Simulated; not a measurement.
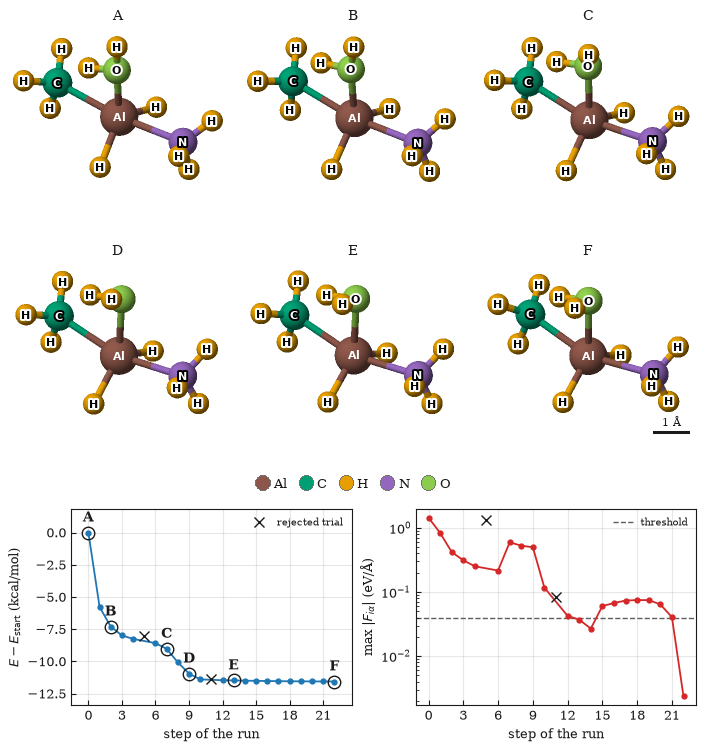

Frames of a constrained relaxation of CH10AlNO, marked on the history of the run. The picture is a ball-and-stick view, seen from a free direction.

The reaction that was planned forms Al1–N6, H5–O8, C2–H7 and breaks Al1–C2, H5–N6, H7–O8 (atoms numbered from 1 in input order).

Method: RKS PBE0-D4/def2-SVP. (held fixed: the distance between atoms 1 (Al) and 6 (N), the distance between atoms 5 (H) and 8 (O), the distance between atoms 2 (C) and 7 (H), the distance between atoms 1 (Al) and 2 (C), the distance between atoms 5 (H) and 6 (N), the distance between atoms 7 (H) and 8 (O), counting from 1; force threshold 0.04 eV/Å; at most 150 steps)

Describe the path.

The atom that moves furthest after the best rigid fit is an H atom (0.82 Å). By element the largest moves are H 0.82 Å, O 0.13 Å, Al 0.13 Å, C 0.13 Å, N 0.10 Å. Among the contacts that change: Al–O 1.864 → 2.061 Å, Al–H 1.575 → 1.613 Å, C–H 1.096 → 1.107 Å, H–O 0.958 → 0.966 Å. Bond angles that change, for instance: Al–O–H 177.4° → 115.2°, C–Al–N 170.2° → 159.4°, H–O–H 116.9° → 106.5°. After 20 accepted moves (22 points after the start) the energy has fallen by 11.6 kcal/mol. Largest force component left free by the constraints: 1.4 eV/Å at the start, 0.0023 eV/Å at the end. The line search rejected the trial steps at points 5, 11 of the run, counted from 0. The forces were under the threshold at step 13 (counted from 0), but the run went on from there. The run took 26 s on 8 threads of Arm Neoverse V1 (shared host). From step 0 to 2: an H atom moves most (0.19 Å), energy −7.30 kcal/mol. From step 2 to 7: an H atom moves most (0.23 Å), energy −1.73 kcal/mol. From step 7 to 9: an H atom moves most (0.34 Å), energy −1.92 kcal/mol. From step 9 to 13: an H atom moves most (0.18 Å), energy −0.53 kcal/mol. From step 13 to 22: an H atom moves most (0.27 Å), energy −0.08 kcal/mol.

```json
{"step": "0", "E − E(0), kcal/mol": "0.00", "largest force component, eV/Å": "1.4476", "note": ""}
{"step": "1", "E − E(0), kcal/mol": "-5.77", "largest force component, eV/Å": "0.8368", "note": ""}
{"step": "2", "E − E(0), kcal/mol": "-7.30", "largest force component, eV/Å": "0.4211", "note": ""}
{"step": "3", "E − E(0), kcal/mol": "-7.98", "largest force component, eV/Å": "0.3127", "note": ""}
{"step": "4", "E − E(0), kcal/mol": "-8.25", "largest force component, eV/Å": "0.2520", "note": ""}
{"step": "5", "E − E(0), kcal/mol": "-8.03", "largest force component, eV/Å": "1.3118", "note": "rejected"}
{"step": "6", "E − E(0), kcal/mol": "-8.58", "largest force component, eV/Å": "0.2167", "note": ""}
{"step": "7", "E − E(0), kcal/mol": "-9.02", "largest force component, eV/Å": "0.5978", "note": ""}
{"step": "8", "E − E(0), kcal/mol": "-10.07", "largest force component, eV/Å": "0.5293", "note": ""}
{"step": "9", "E − E(0), kcal/mol": "-10.95", "largest force component, eV/Å": "0.4998", "note": ""}
{"step": "10", "E − E(0), kcal/mol": "-11.39", "largest force component, eV/Å": "0.1166", "note": ""}
{"step": "11", "E − E(0), kcal/mol": "-11.38", "largest force component, eV/Å": "0.0830", "note": "rejected"}
{"step": "12", "E − E(0), kcal/mol": "-11.46", "largest force component, eV/Å": "0.0424", "note": ""}
{"step": "13", "E − E(0), kcal/mol": "-11.47", "largest force component, eV/Å": "0.0371", "note": ""}
{"step": "14", "E − E(0), kcal/mol": "-11.49", "largest force component, eV/Å": "0.0269", "note": ""}
{"step": "15", "E − E(0), kcal/mol": "-11.51", "largest force component, eV/Å": "0.0603", "note": ""}
{"step": "16", "E − E(0), kcal/mol": "-11.52", "largest force component, eV/Å": "0.0673", "note": ""}
{"step": "17", "E − E(0), kcal/mol": "-11.53", "largest force component, eV/Å": "0.0736", "note": ""}
{"step": "18", "E − E(0), kcal/mol": "-11.54", "largest force component, eV/Å": "0.0750", "note": ""}
{"step": "19", "E − E(0), kcal/mol": "-11.54", "largest force component, eV/Å": "0.0747", "note": ""}
{"step": "20", "E − E(0), kcal/mol": "-11.55", "largest force component, eV/Å": "0.0643", "note": ""}
{"step": "21", "E − E(0), kcal/mol": "-11.55", "largest force component, eV/Å": "0.0406", "note": ""}
{"step": "22", "E − E(0), kcal/mol": "-11.56", "largest force component, eV/Å": "0.0023", "note": ""}
```
